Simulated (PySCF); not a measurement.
**C$_{2}$H$_{7}$BN$_{2}$: excited-state calculation**

The run: excited-state calculation of C$_{2}$H$_{7}$BN$_{2}$. Method and program: TDDFT CAM-B3LYP/def2-SVPD, vertical, gas phase, core orbitals frozen in the response (PySCF 2.14.0).

The geometry comes from this level: PBE0-D3(BJ)/def2-SVP.

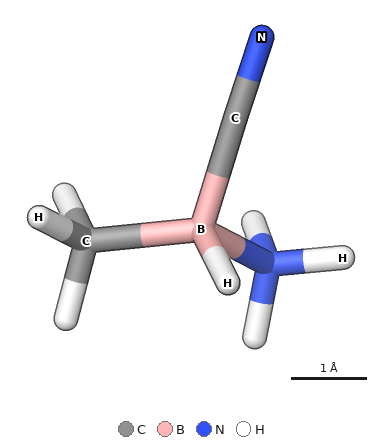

Figure 1. The structure as given in the input (stick view, seen at a tilt).

Summary

| quantity | value |
| --- | --- |
| outcome | converged |
| total energy | −214.547243 hartree |
| HOMO | −9.53 eV |
| LUMO | −0.01 eV |
| dipole moment | 7.19 D |
| mean polarisability | 54.75 a.u. |
| vertical ionisation energy | 10.48 eV |
| vertical electron affinity | −0.63 eV |
| lowest singlet excitation | 6.66 eV |
| hardware | 1 CPU thread, shared host |
| wall time | 81 s |
| peak memory | 0.8 GiB |

The input
```
{"job": {"kind": "uv", "xc": "CAM-B3LYP", "basis": "def2-SVPD", "ip": true}, "charge": 0, "multiplicity": 1}
C      1.587522    -0.480439     1.569655
B      0.859476     0.410861     0.447815
N     -0.618570    -0.236279     0.155235
C      0.530467     1.892457     0.907431
N      0.242356     2.964590     1.247192
H      1.752648    -1.520873     1.239832
H      1.042479    -0.510070     2.529554
H      2.582136    -0.061782     1.788904
H      1.416628     0.409902    -0.642112
H     -1.128417     0.304999    -0.545128
H     -1.186328    -0.258683     1.005399
H     -0.524717    -1.193611    -0.187413
```

The first line tells a small driver script what to run in PySCF; the rest is the geometry in Å.

Launch command:
```bash
OMP_NUM_THREADS=1 python <driver script> task.json out
```

The program's output
```
coarse grid: 9728 points
cycle   1  E = -214.4509295500  dE =  3.514e-01  |g| = 4.561e-01  |ddm| = 4.752e+00
cycle   2  E = -214.4295685557  dE =  2.136e-02  |g| = 6.264e-01  |ddm| = 1.363e+00
cycle   3  E = -214.5120282212  dE = -8.246e-02  |g| = 1.177e-01  |ddm| = 7.786e-01
cycle   4  E = -214.5150084218  dE = -2.980e-03  |g| = 4.215e-02  |ddm| = 1.655e-01
cycle   5  E = -214.5154277336  dE = -4.193e-04  |g| = 6.662e-03  |ddm| = 6.256e-02
cycle   6  E = -214.5154395564  dE = -1.182e-05  |g| = 1.390e-03  |ddm| = 1.286e-02
cycle   7  E = -214.5154401386  dE = -5.822e-07  |g| = 4.366e-04  |ddm| = 3.710e-03
final grid: 93216 points
cycle   8  E = -214.5472394911  dE = -3.222e-05  |g| = 3.721e-03  |ddm| = 8.133e-02
cycle   9  E = -214.5472397750  dE = -2.839e-07  |g| = 3.725e-03  |ddm| = 1.023e-02
cycle  10  E = -214.5472427019  dE = -2.927e-06  |g| = 4.005e-04  |ddm| = 3.470e-03
cycle  11  E = -214.5472427142  dE = -1.228e-08  |g| = 3.585e-04  |ddm| = 8.147e-04
cycle  12  E = -214.5472427400  dE = -2.582e-08  |g| = 7.234e-05  |ddm| = 4.392e-04
cycle  13  E = -214.5472427413  dE = -1.268e-09  |g| = 1.163e-05  |ddm| = 9.979e-05
cycle  14  E = -214.5472427413  dE = -4.155e-11  |g| = 4.542e-06  |ddm| = 2.934e-05
```

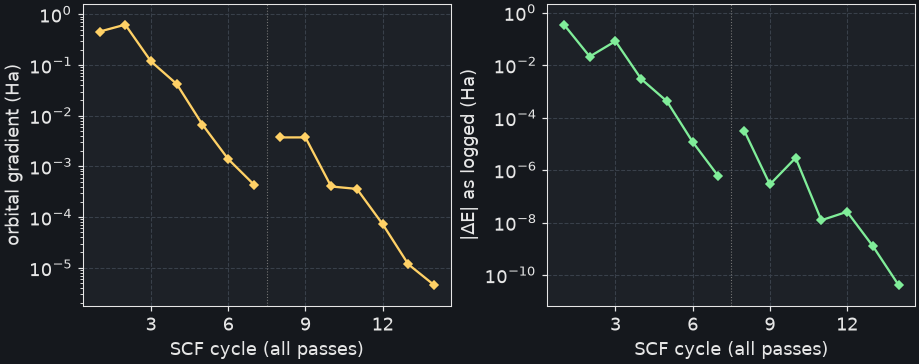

Figure 2. Convergence of the self-consistent field: orbital gradient and size of the energy change against the SCF cycle. The dotted line marks the change from a coarse to the final integration grid. The first 7 cycles use a coarse grid, the final grid takes over at cycle 8, and the field converges after 14 cycles in all.

```
converged SCF energy = -214.5472427413

Static polarisability (au): isotropic 54.747, principal 48.124 51.983 64.134

Singlet excitations
state   eV       nm        f      main configurations
  1   6.6587    186.2   0.00583   H->L 0.83
  2   7.3691    168.2   0.03176   H-1->L 0.66, H-1->L+4 0.10
  3   7.4135    167.2   0.01027   H->L+1 0.21, H->L+5 0.14, H->L+3 0.09
  4   7.8563    157.8   0.00815   H->L+4 0.16, H-2->L 0.13, H-1->L+1 0.11
  5   7.9212    156.5   0.00115   H-2->L 0.25, H-1->L+6 0.17, H-1->L+4 0.14
  6   8.1425    152.3   0.02856   H-2->L 0.41, H-1->L+4 0.12, H-1->L 0.10
  7   8.2434    150.4   0.01516   H-3->L 0.52, H->L+3 0.30
  8   8.5203    145.5   0.07350   H->L+1 0.34, H-4->L 0.15, H-3->L+1 0.09
  9   8.5832    144.4   0.06095   H->L+2 0.51, H->L+1 0.15
 10   8.6549    143.3   0.03114   H->L+2 0.29, H-4->L 0.29, H-2->L+1 0.10

Triplet excitations (Tamm-Dancoff, eV): 6.0975 6.3892 6.6429 6.9691
Vertical ionisation energy (delta-SCF) = 10.4822 eV
Vertical electron affinity (delta-SCF) = -0.6297 eV
```

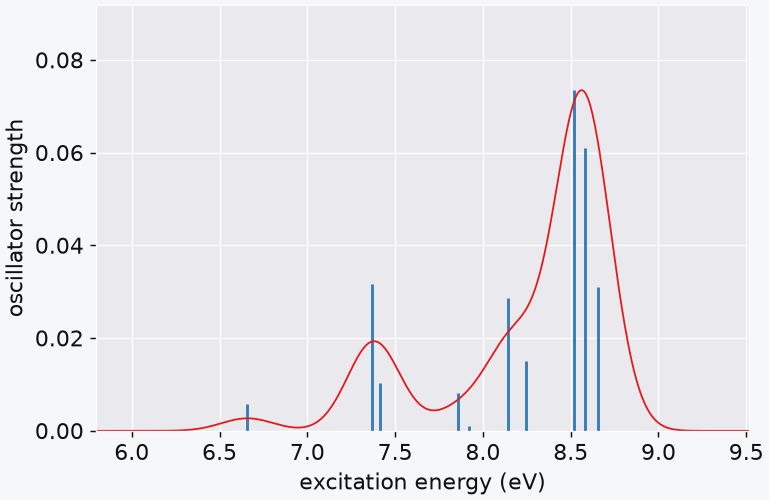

Figure 3. Computed excitations as sticks (degenerate states added up, dark ones marked on the axis), with a Gaussian envelope of 0.35 eV full width at half maximum, scaled to the tallest. Of the 10 states the lowest lies at 6.66 eV (f = 0.006); the strongest line is at 8.52 eV, or 146 nm (f = 0.073).

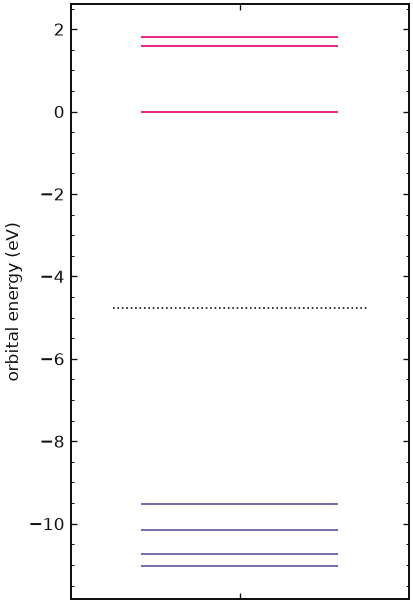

Figure 4. Orbital energies near the frontier; the dotted line parts filled from empty levels, and levels within 0.02 eV of each other stand side by side. Highest filled −9.53 eV, lowest empty −0.01 eV, 9.52 eV apart.

Hardware: one thread of Arm Neoverse V1. The machine was shared with other jobs.
